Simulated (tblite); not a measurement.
C5H7B: saddle-point search

C5H7B, computed with GFN2-xTB saddle search (eigenvector following) and harmonic vibrations, gas phase (tblite 0.8.0).

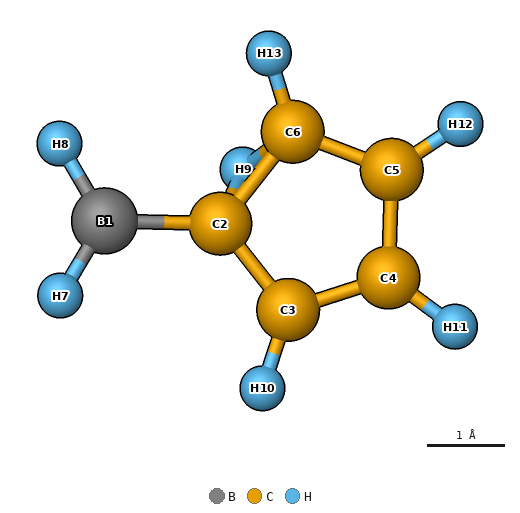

Fig. 1: The input geometry (ball-and-stick view, seen at a tilt; atoms are numbered from 1 in the order of the input).

### Key numbers

```csv
quantity,value
outcome,converged
total energy,−419.5209 eV
point group,C1
hardware,"1 CPU thread, shared host"
wall time,1.2 s
peak memory,0.19 GiB
```

### Input file
```
{"job": {"xc": "GFN2-xTB", "basis": "xTB", "kind": "saddle"}, "charge": 0, "multiplicity": 1}
B      2.102908    -0.316051    -0.273739
C      0.601451    -0.089374    -0.189543
C     -0.159662     1.037736    -0.622050
C     -1.433884     0.974752    -0.119409
C     -1.566470    -0.164561     0.688005
C     -0.376928    -0.867134     0.679994
H      2.807176     0.528462    -0.671982
H      2.559547    -1.341756     0.063328
H      0.012852    -1.121650    -0.535870
H      0.232318     1.813463    -1.254053
H     -2.218681     1.686170    -0.307012
H     -2.451548    -0.444417     1.230865
H     -0.109080    -1.695641     1.311466
```

The first line tells a small driver script what to run in tblite; the rest is the geometry in Å.

Run as:
```bash
OMP_NUM_THREADS=1 python <driver script> task.json out
```

### What the program printed
```
step      E/eV     max force
  0    -419.51842   0.0585
  1    -419.52086   0.0140
  2    -419.52087   0.0000
lowest wavenumbers (cm-1): -925.1 203.5 258.3 315.0 564.2 583.0
```

### Trajectory as extended XYZ (Å, eV, eV/Å), 3 frames, from step=0 to step=2
```
13
Properties=species:S:1:pos:R:3:forces:R:3 step=0 energy=-419.51842
B     2.1029   -0.3161   -0.2737    0.0040   0.0000   0.0030
C     0.6015   -0.0894   -0.1895    0.0120   0.0290   0.0240
C    -0.1597    1.0377   -0.6220    0.0100   0.0050   0.0060
C    -1.4339    0.9748   -0.1194   -0.0010  -0.0010   0.0020
C    -1.5665   -0.1646    0.6880   -0.0060  -0.0080  -0.0150
C    -0.3769   -0.8671    0.6800    0.0030  -0.0360  -0.0460
H     2.8072    0.5285   -0.6720   -0.0150   0.0060   0.0060
H     2.5595   -1.3418    0.0633   -0.0010   0.0030   0.0200
H     0.0129   -1.1216   -0.5359   -0.0060  -0.0070  -0.0040
H     0.2323    1.8135   -1.2541   -0.0120  -0.0190  -0.0250
H    -2.2187    1.6862   -0.3070    0.0070   0.0000   0.0130
H    -2.4515   -0.4444    1.2309    0.0140   0.0240   0.0310
H    -0.1091   -1.6956    1.3115   -0.0090   0.0020  -0.0160
13
Properties=species:S:1:pos:R:3:forces:R:3 step=1 energy=-419.52086
B     2.1016   -0.3126   -0.2641   -0.0030  -0.0030   0.0020
C     0.5975   -0.0988   -0.2098    0.0070  -0.0010   0.0010
C    -0.1625    1.0312   -0.6355   -0.0030   0.0030  -0.0010
C    -1.4299    0.9780   -0.1142    0.0030   0.0010  -0.0020
C    -1.5610   -0.1626    0.6912   -0.0020  -0.0060   0.0050
C    -0.3791   -0.8779    0.6608   -0.0080   0.0030   0.0010
H     2.8022    0.5405   -0.6501   -0.0020  -0.0010   0.0010
H     2.5631   -1.3269    0.1006   -0.0050   0.0070  -0.0020
H     0.0027   -1.1293   -0.5566   -0.0010   0.0000   0.0010
H     0.2225    1.7988   -1.2817   -0.0020  -0.0030   0.0030
H    -2.2102    1.6986   -0.2847    0.0050  -0.0040   0.0010
H    -2.4354   -0.4276    1.2588    0.0120   0.0020  -0.0070
H    -0.1116   -1.7114    1.2853   -0.0010   0.0010  -0.0010
13
Properties=species:S:1:pos:R:3:forces:R:3 step=2 energy=-419.52087
B     2.1013   -0.3125   -0.2640    0.0000   0.0000   0.0000
C     0.5975   -0.0990   -0.2099    0.0000   0.0000   0.0000
C    -0.1624    1.0311   -0.6356    0.0000   0.0000   0.0000
C    -1.4296    0.9779   -0.1142    0.0000   0.0000   0.0000
C    -1.5607   -0.1626    0.6912    0.0000   0.0000   0.0000
C    -0.3791   -0.8779    0.6609    0.0000   0.0000   0.0000
H     2.8015    0.5409   -0.6496    0.0000   0.0000   0.0000
H     2.5625   -1.3267    0.1003    0.0000   0.0000   0.0000
H     0.0026   -1.1294   -0.5566    0.0000   0.0000   0.0000
H     0.2225    1.7985   -1.2818    0.0000   0.0000   0.0000
H    -2.2097    1.6985   -0.2847    0.0000   0.0000   0.0000
H    -2.4347   -0.4275    1.2587    0.0000   0.0000   0.0000
H    -0.1117   -1.7115    1.2853    0.0000   0.0000   0.0000
```

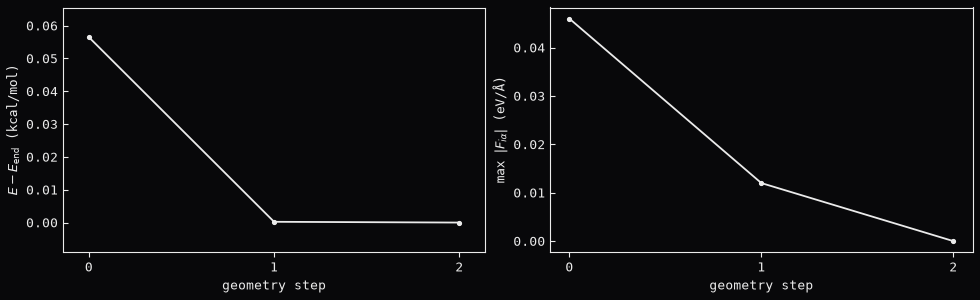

Fig. 2: Progress of the saddle-point search, step by step (steps are counted from 0).

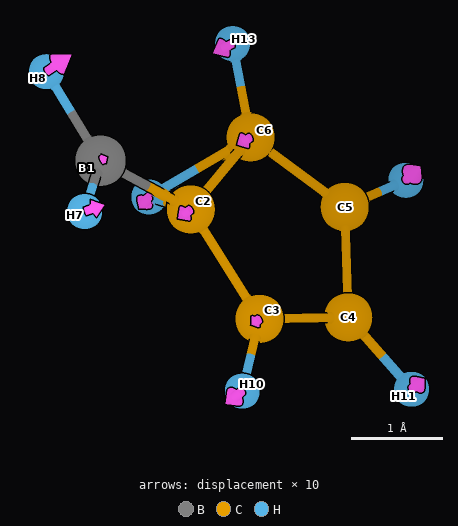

Fig. 3: The starting structure with the displacements as pink arrows, magnified 10 times (ball-and-stick view, seen at a tilt). The two geometries are laid on each other by the best rigid fit. After 2 geometry steps the energy has fallen by 0.06 kcal/mol. Largest force component: 0.046 eV/Å at the start, under 0.0001 eV/Å at the end. The atom that moves furthest after the best rigid fit is H8 (0.040 Å). Largest moves by element: H 0.040 Å, C 0.023 Å, B 0.010 Å. (Atoms are counted from 1 in the order of the input.)

Hardware used: one thread of Intel Xeon Platinum 8488C. The machine was shared with other jobs.
